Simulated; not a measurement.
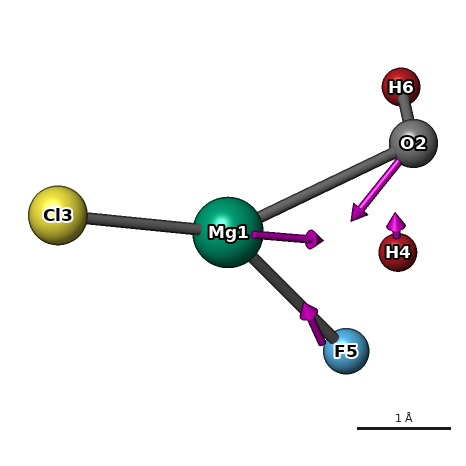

Arrows show the forces on the atoms, 0.3 Å of arrow for 1 eV/Å; forces under a tenth of the largest aren't drawn. Level of theory: PBE0-D4/def2-SVP.

On which atom is the force largest, and how large is it?

Answer. On Mg1: 3.21 eV/Å.

List the force components in the frame of the picture (x right, y up, z towards the viewer), in eV/Å.

```json
{"atom": "Mg1", "Fx": "2.54", "Fy": "−0.22", "Fz": "−1.94"}
{"atom": "O2", "Fx": "−1.77", "Fy": "−2.21", "Fz": "0.13"}
{"atom": "Cl3", "Fx": "−0.02", "Fy": "0.00", "Fz": "0.04"}
{"atom": "H4", "Fx": "−0.07", "Fy": "0.92", "Fz": "0.52"}
{"atom": "F5", "Fx": "−0.69", "Fy": "1.51", "Fz": "1.20"}
{"atom": "H6", "Fx": "0.01", "Fy": "0.00", "Fz": "0.04"}
```

Time and hardware: the PBE0-D4/def2-SVP run behind this (6 atoms in its input) took 49 s of wall time on 2 threads of Arm Neoverse N1. The host was shared, so the time is rough. The program was a development build.
